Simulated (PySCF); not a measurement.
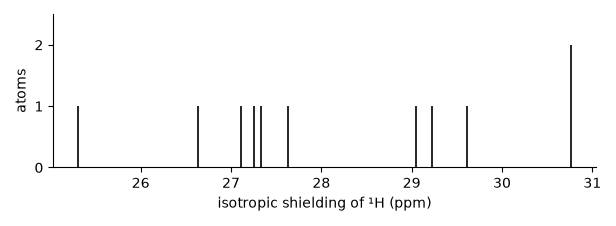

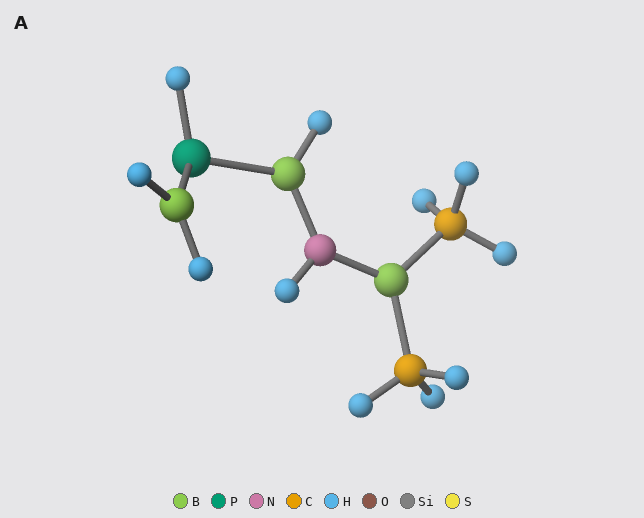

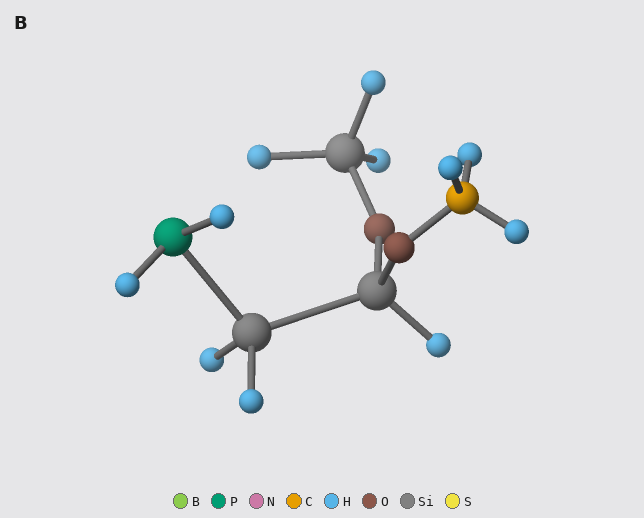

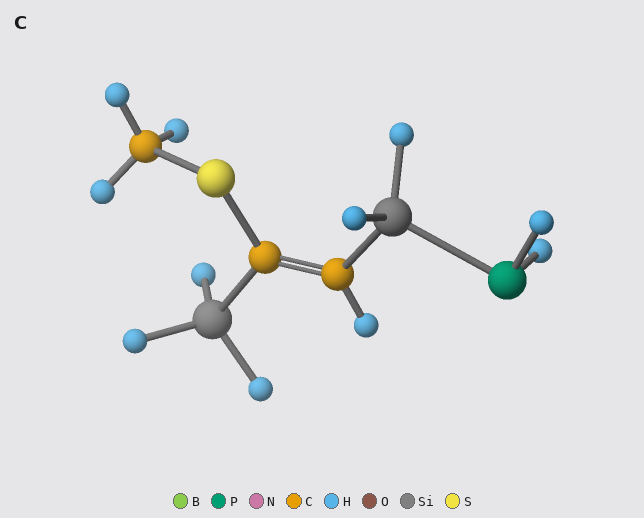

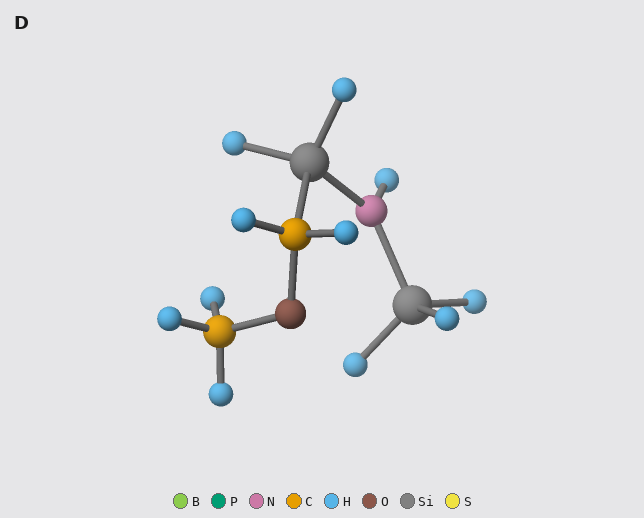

The sticks are computed shieldings of one of the molecules, for one fixed geometry (GFN2-xTB) with near-equal lines merged to their mean. Low shielding means a high chemical shift. Method: GIAO PBE0/pcSseg-1 NMR shielding, non-relativistic, gas phase (PySCF 2.14.0).

**Match the spectrum to a structure.**

C, `CS/C([SiH3])=C\[SiH2]P`. Its 11 H atoms give lines at 25.30, 26.63, 27.11, 27.25, 27.33, 27.63, 29.05, 29.22, 29.61, 30.76 (2 atoms) ppm.

The geometry is semi-empirical. Around B, P, Si such bond lengths and angles can be off by a tenth of an ångström or more and by several degrees, and values that hang on the shape move with them.

Time and hardware: 4 timed runs behind this (PBE0/pcSseg-1 NMR shielding; inputs of 17 to 18 atoms) took 20 to 39 s of wall time each, on one thread of Intel Xeon 6975P-C or Intel Xeon Platinum 8488C. The hosts were shared with other jobs.
